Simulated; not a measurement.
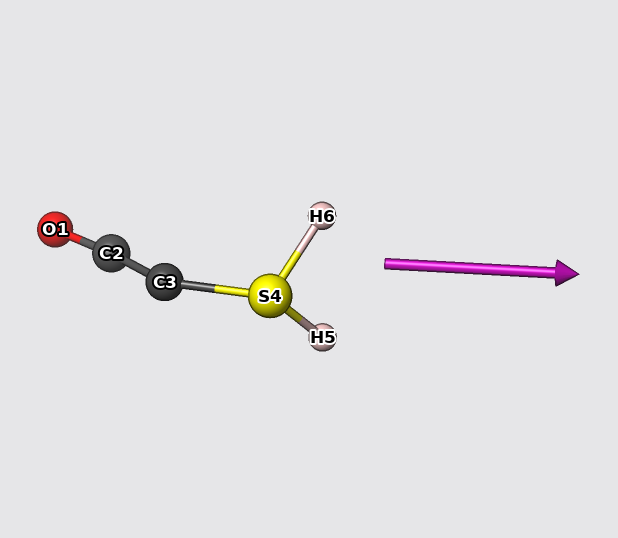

The arrow beside the molecule shows the direction of the dipole moment, from the negative to the positive end (its length means nothing). The geometry was computed by an optimisation with PBE-D4/def2-SVP. No frequency run is at hand to confirm it as a minimum. Level of theory: RKS PBE-D4/def2-SVP.

How large is the dipole moment?

4.75 D; it points from the side of O1 to the side of H5, H6 (the outermost atoms at the two ends).

Cost: the run behind this (6 atoms in its input) needed 6 s of wall time on 2 threads of Intel Xeon 6975P-C. The host was shared, so the time is rough. The program was a development build.
